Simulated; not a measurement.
# How the smearing shapes the phonons of Au-Pd stack of (100) layers, part 2 of 2

Aim: see how the phonons of Au-Pd stack of (100) layers along the first symmetry line respond to the electronic smearing. The first relaxation steps of the session are not shown, so no cell shown is the starting entry, unless a step says so.

DFT PBEsol, scalar-relativistic, plane waves, PAW; PAW set soft_1.

So far. Step 4 (Wavevectors along a line: Fermi–Dirac smearing of 0.25 …): Against step 3 (now smearing width 0.25 eV), the free energy moves by -73.4 meV an atom.

## (5) Wavevectors along a line: Fermi–Dirac smearing of 0.04 eV (continued)

Each wavevector solved by linear response. The frequency by |q| along the line:

```
|q| along the line (Å⁻¹)  mode 1 (cm⁻¹)  mode 2 (cm⁻¹)  mode 3 (cm⁻¹)  mode 4 (cm⁻¹)  mode 5 (cm⁻¹)  mode 6 (cm⁻¹)
                   0.000              0              0              0           77.1           77.1            147
                   0.591           10.9           34.5           68.5            104            146            157
                   1.181           23.0           46.1           66.1           95.6            191            193
```

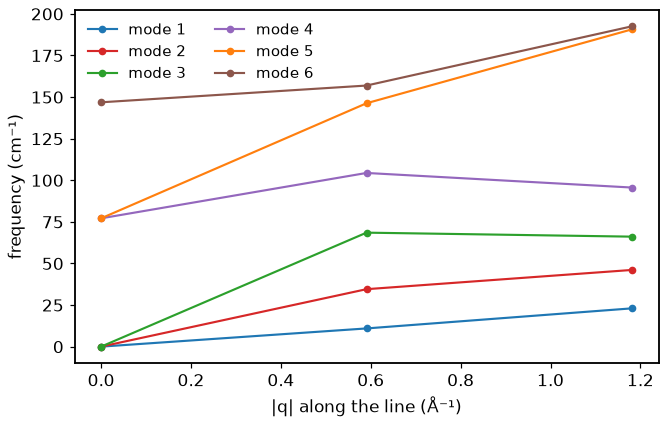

Frequency against |q| along the line.

Against step 3 (now smearing width 0.04 eV), the free energy moves by +11.6 meV an atom.

## (6) Phonons along a line: Methfessel–Paxton smearing of 0.2 eV

Each wavevector is solved by itself, so no interpolation smooths a dip of the branch.

File input.yaml:

```yaml
crystal:
  lattice:
    - [2.6595075139, 0.0, 0.0]
    - [0.0, 2.6595075139, 0.0]
    - [0.0, 0.0, 27.6899999434]
  atoms:
    - { symbol: Au, position: [0.0, 0.0, 0.1957838169] }
    - { symbol: Pd, position: [0.5, 0.5, 0.2717134755] }
  periodic: [true, true, false]
kpoints:
  mp_grid: { grid: [20, 20, 1] }
hamiltonian:
  xc: pbesol
  pseudopotentials: { kind: paw, paw: { folder: soft_1 }, xc_functional: pbe }
scf:
  occupations: { method: methfessel_paxton, width: 0.2 }
output:
  eigenvalues: true
phonons:
  method: dfpt
  qpoints: [[0, 0, 0], [0.0, 0.25, 0.0], [0.0, 0.5, 0.0]]
```

Run with:

```sh
$ dft run input.yaml --threads 4 --pin off --max-ram 12288MiB --backend cpu --events-out ev --progress --plain --runs-dir out
```

Numbers of over 12 decimals in the logs are rounded to 6 here.

Output:

```text
[...]
Crystal: 2 atoms, lattice volume = 195.851 Å³
Basis set: ecut = 420 eV, 3841 PW (Γ), exchange–correlation on 36×36×384 points (8 copies of the dense FFT grid, shifted against one another)
Bands: 23, of which v1, the nominal top of the filled ones, is band 19 counted from 1 (18 counted from 0)
Symmetry: 8 space group operations
k-points: 66 of 400
[...]
SCF iter   1: F=—  HF=-19915.930997 eV  |F-HF|=—  |Δ(HF+E_count)|=         —  Δρ=6.05e-2  dr2=1.32e1  ethr=3.10e-3  ⟨swp⟩=11.7  Hψ=11323  notcnv=0
[...]
SCF iter  13: F=-19914.213627 eV  HF=-19914.213627 eV  |F-HF|=4.73e-11  |Δ(HF+E_count)|=  9.06e-10  S|Δr|=    0.00e0  Δρ=4.02e-8  dr2=5.17e-12  ethr=1.00e-12  ⟨swp⟩=21.3  Hψ=13328  notcnv=0
SCF 1 converged in 13 iterations: F = -19914.213627 eV  dr2 = 5.17e-12
[...]
SCF converged after 13 iterations
Stability not checked: this state was not tested for a lower state beside it, because cold or Methfessel-Paxton smearing, or corrected tetrahedra, fill the levels in a way that the test cannot read (fill_not_monotonic; see scf.lower_state_search)
Free energy (F): -19914.213627 eV
[...]
Internal energy: -19914.217394 eV  (E = F + TS)
E sigma→0 (E₀):  -19914.214569 eV
Entropy (-TS):   0.003768 eV (1.884 meV/atom)
Fermi energy:    -5.424666 eV
[...]
--- Band table (eV; the first three rows and the last of 66) ---
  k-point 0: bands = [... 15 lower, -6.6737, -6.4431, -5.6952, -5.6952, -5.3011, -3.8411, -0.1868, 0.0825]
  k-point 1: bands = [... 15 lower, -6.7288, -6.3412, -5.8398, -5.6872, -5.3361, -3.6457, -0.1356, 0.1396]
  k-point 2: bands = [... 15 lower, -6.8807, -6.1639, -6.0828, -5.6720, -5.4329, -3.1810, 0.0175, 0.3104]
  k-point 65: bands = [... 15 lower, -5.8833, -5.3151, -4.2913, -0.1667, -0.1667, 3.3133, 4.1010, 4.1010]
[...]
ASR residual: 4.658e-5 → 0.000e0 eV/Å²; symmetrization residual: 2.163e-5 eV/Å²
  ASR residual per site (eV/Å²): 2.15e-5 4.66e-5
  Γ frequencies (cm⁻¹): 0.00 0.00 0.00 76.86 76.86 147.13
[...]
--- Phonons (arbitrary-q DFPT): 3 explicit q-points ---
[...]
```

It took 3 min on 4 threads of AMD EPYC 9R14 (Zen 4), shared host; peak memory 2.2 GiB; 12 min of CPU time.

Each wavevector solved by linear response. The frequency by |q| along the line:

```
|q| along the line (Å⁻¹)  mode 1 (cm⁻¹)  mode 2 (cm⁻¹)  mode 3 (cm⁻¹)  mode 4 (cm⁻¹)  mode 5 (cm⁻¹)  mode 6 (cm⁻¹)
                   0.000              0              0              0           76.9           76.9            147
                   0.591           12.2           34.4           68.5            104            146            157
                   1.181           23.4           50.4           66.2           93.1            191            193
```

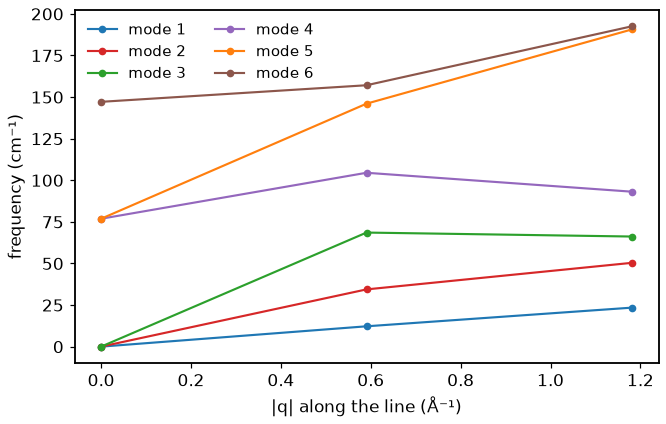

Frequency against |q| along the line.

Against step 3 (now occupations Methfessel-Paxton and smearing width 0.2 eV), the free energy moves by +14.3 meV an atom.

## (7) The lowest branch at each setting

Table of lowest frequency by |q| along the line:

```
|q| along the line (Å⁻¹)  fermi dirac 0.1 eV, k 20x20x1 (cm⁻¹)  fermi dirac 0.25 eV, k 20x20x1 (cm⁻¹)  fermi dirac 0.04 eV, k 20x20x1 (cm⁻¹)  methfessel paxton 0.2 eV, k 20x20x1 (cm⁻¹)
                   0.000                                     0                                      0                                      0                                           0
                   0.591                                  10.3                                   7.68                                   10.9                                        12.2
                   1.181                                  24.6                                   26.9                                   23.0                                        23.4
```

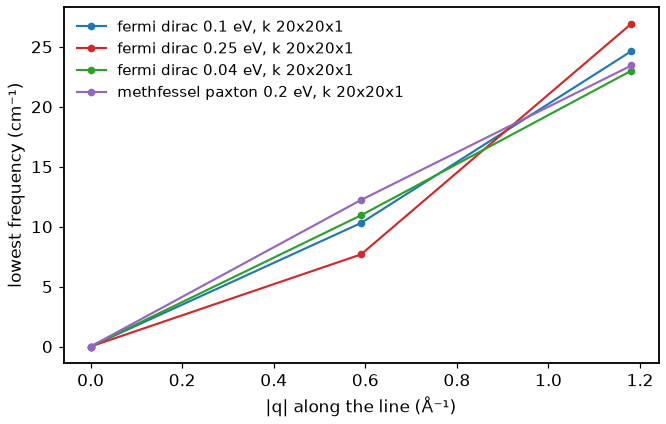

Lowest frequency, plotted against |q| along the line.

## (8) Summary of results

- phonon run of the rows without a label of their own: PBEsol, k 20×20×1
- lowest branch at the last solved point, Fermi–Dirac 0.1 eV: 24.6 cm⁻¹ at |q| = 1.18 Å⁻¹
- lowest branch at the last solved point, Fermi–Dirac 0.25 eV: 26.9 cm⁻¹ at |q| = 1.18 Å⁻¹
- lowest branch at the last solved point, Fermi–Dirac 0.04 eV: 23.0 cm⁻¹ at |q| = 1.18 Å⁻¹
- lowest branch at the last solved point, Methfessel–Paxton 0.2 eV: 23.4 cm⁻¹ at |q| = 1.18 Å⁻¹

What this shows: No branch softens by more than 4 % of the top frequency as the smearing narrows, so no anomaly that hangs on the smearing shows at these points. The line holds 3 wavevectors, so a narrow dip between them would be missed. Between Fermi–Dirac 0.25 eV and Fermi–Dirac 0.04 eV the largest change, with modes counted by rank of frequency, is in mode 1 at |q| = 1.18 Å⁻¹, from 26.9 to 23.0 cm⁻¹. Where branches cross, a count by rank can hide a softening. At the narrowest width the k mesh may not resolve the Fermi surface, so part of the change can be mesh noise. Spin–orbit coupling, left out here, matters for Au. The PAW files were made for PBE; under other functionals the run regenerates their frozen core. The structure was built by hand as an ordered model, and its stability against other phases was not tested.

[Logs are printed without paths, hosts, clocks, repeated set-up lines and the standing remarks that a program may print on its own settings, such as how far it seeks lower states.]

[Hosts, paths, dates, database ids (printed as entryN), source tags and the programs' standing remarks are cut or masked in the printed files.]
